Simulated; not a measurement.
## What a change does: single-point calculation on C6H8AsCu

System: C6H8AsCu (Cu(AsH3)Ph), multiplicity 3.
Method of run 1: UKS PBE-D4/def2-TZVP.

The geometry comes from this level: r2SCAN-D4/def2-SVP. Text and figures count atoms from 1; the logs count them from 0 in places.

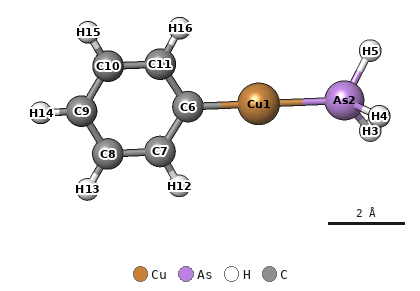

**Figure 1.** The structure as given in the input (ball-and-stick view, seen at a tilt; atoms are numbered from 1 in the order of the input). Sticks mark near contacts. Bond lengths as drawn: As–Cu 2.29 Å, As–H 1.51 Å, C–C 1.40 to 1.41 Å, C–Cu 1.89 Å and C–H 1.09 to 1.10 Å.

### Input file, run 1
```yaml
crystal:
  periodic: [false, false, false]
  atoms:
    - {symbol: Cu, position_ang: [-0.019746, -0.063131, 1.734737]}
    - {symbol: As, position_ang: [-0.028235, -0.060919, 4.025075]}
    - {symbol: H, position_ang: [-1.040852, -0.866195, 4.809982]}
    - {symbol: H, position_ang: [-0.227560, 1.238747, 4.774121]}
    - {symbol: H, position_ang: [1.189758, -0.516564, 4.798530]}
    - {symbol: C, position_ang: [-0.002361, -0.022470, -0.157173]}
    - {symbol: C, position_ang: [-1.192687, -0.090820, -0.915690]}
    - {symbol: C, position_ang: [-1.187565, -0.051483, -2.315147]}
    - {symbol: C, position_ang: [0.021255, 0.057801, -3.009564]}
    - {symbol: C, position_ang: [1.218414, 0.126174, -2.290171]}
    - {symbol: C, position_ang: [1.200414, 0.086033, -0.890850]}
    - {symbol: H, position_ang: [-2.161465, -0.175648, -0.407775]}
    - {symbol: H, position_ang: [-2.132664, -0.105719, -2.866984]}
    - {symbol: H, position_ang: [0.030343, 0.089135, -4.103899]}
    - {symbol: H, position_ang: [2.172449, 0.211997, -2.822272]}
    - {symbol: H, position_ang: [2.160491, 0.143064, -0.362930]}
basis:
  gaussian: {orbitals: def2-TZVP, initial_orbitals: start.molden}
magnetization: {spin_polarized: true, initial_magnetization: 2}
hamiltonian: {xc: pbe, dispersion: d4}
scf: {omitted_lower_state_checks: [starts]}
output: {orbitals: {seedname: orbitals}}
```

Launched with:
```bash
dft run in.yaml --threads 2 --pin off --events-out ev --progress --plain --max-ram 32768MiB --backend cuda --devices 0, --max-vram 18GiB
```

Hardware: 2 CPU threads, shared host.

### Output (run 1)
```
Functional definition: PBE
  parameter kappa = 0.804
  parameter beta = 0.06672455060314922
  exchange = pbe_x(kappa = kappa, mu = beta*pi^2/3)
  correlation = pbe_c(beta = beta)
these checks for a lower state are left out or cut short: starts
2258 factors; their error is unknown
mean field evaluation 1: about -111808.7517 eV, gradient 1.0e1 eV
mean field evaluation 2: about -111809.0351 eV, gradient 4.6e-1 eV
mean field evaluation 4: about -111808.9731 eV, gradient 5.0e-1 eV
mean field evaluation 8: about -111808.9796 eV, gradient 1.3e-2 eV
mean field evaluation 16: about -111808.9797 eV, gradient 1.1e-3 eV
mean field -111808.97970003 eV, -4108.9042171278 hartree, gradient 9.1e-6 eV, S^2 2.004454; 0 other end points of the search recorded, 0 dependent functions left out
reference -111808.97976590 eV, -4108.9042195484 hartree; 54, 52 occupied and 273, 275 virtual orbitals, 2258 factors
Total energy: -111809.45625302 eV, -4108.9217301270 hartree
Checks for a lower state left out: starts
```

For run 2 the input was changed thus:
```diff
-magnetization: {spin_polarized: true, initial_magnetization: 2}
```

Predict how the results change.

With the same method and basis, run 2 lies 85.4 kcal/mol lower. The HOMO goes from −1.83 to −4.99 eV. The LUMO goes from −5.59 to −1.57 eV. Where the LUMO lies below the HOMO, the two belong to different spins, or the levels aren't filled from the bottom.

### Output (run 2)
```
Functional definition: PBE
  parameter kappa = 0.804
  parameter beta = 0.06672455060314922
  exchange = pbe_x(kappa = kappa, mu = beta*pi^2/3)
  correlation = pbe_c(beta = beta)
these checks for a lower state are left out or cut short: starts
2258 factors; their error is unknown
mean field evaluation 1: about -111812.5100 eV, gradient 1.4e1 eV
mean field evaluation 2: about -111812.7595 eV, gradient 4.1e-1 eV
mean field evaluation 4: about -111812.6815 eV, gradient 7.0e-1 eV
mean field evaluation 8: about -111812.6822 eV, gradient 9.6e-6 eV
mean field -111812.68220094 eV, -4109.0402815265 hartree, gradient 9.6e-6 eV, S^2 0.000000; 0 other end points of the search recorded, 0 dependent functions left out
reference -111812.68226675 eV, -4109.0402839449 hartree; 53, 53 occupied and 274, 274 virtual orbitals, 2258 factors
Total energy: -111813.15875386 eV, -4109.0577945234 hartree
Checks for a lower state left out: starts
```

### The two runs side by side

| quantity | run 1 | run 2 |
| --- | --- | --- |
| outcome | converged | converged |
| total energy (hartree) | −4108.921730 | −4109.057795 |
| HOMO (eV) | −1.83 | −4.99 |
| LUMO (eV) | −5.59 | −1.57 |
| ⟨S²⟩ | 2.004 | – |
| basis functions | 327 | 327 |
| wall time (shared host) | 17 s | 8.5 s |

Hardware for the timed runs behind this: one NVIDIA H100 GPU, with 2 threads of AMD EPYC 7R13. The machines and some GPUs were shared, and the program was a development build.
